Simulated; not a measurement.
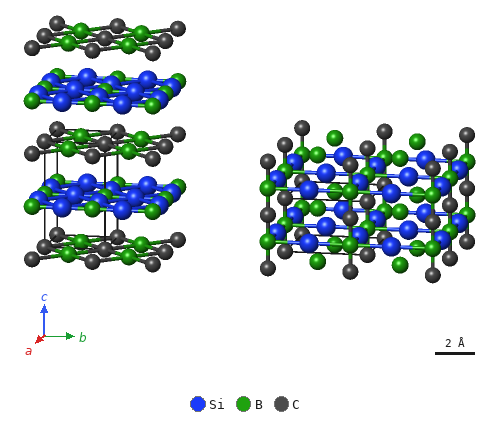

Two geometries of a crystal of Si2B2C (a generated structure, set up in P4/mmm) (coarse preliminary run), drawn at one scale. One is the start of a relaxation, the other its converged end. Style: ball-and-stick. Shown: the cell of the calculation, repeated 2 × 2 × 2 with one cell outlined, slightly off an axis.

The calculation used DFT PBE, scalar-relativistic, plane waves, PAW. Settings: plane-wave cutoff 420 eV; k-point mesh 6 × 6 × 4; occupations gaussian; smearing width 0.1 eV; no spin polarisation; cell and atoms relaxed; force threshold 0.04 eV/Å; at most 70 steps.

### Which of the two is the end point?

The right one is the relaxed one. The energy falls by 2065 meV per atom in 17 accepted moves (19 points after the start). All forces vanish by symmetry, so only the cell relaxes. The pressure goes from 42.63 to 0.08 GPa. The SCF was repeated twice at an unchanged geometry on a basis and grid sized afresh for the cell, which shifted the energy by 84.2 meV per atom at most. No atom moves by more than 0.005 Å relative to the cell. The drawn cell changes as follows: a = b 3.207 → 4.382 Å (+36.6 %), c 5.610 → 2.834 Å (−49.5 %); the volume changes by −5.7 %. Among the contacts that change: Si–Si 5.610 → 2.834 Å, B–C 2.805 → 1.417 Å, Si–Si 2.267 → 3.098 Å, B–C 2.267 → 3.098 Å. New near contacts form: B–C (2.81 → 1.42 Å). The space group stays P4/mmm (No. 123). The run took 41 s on 1 thread of Arm Neoverse V1, with other jobs on the host, peak memory 0.33 GiB.
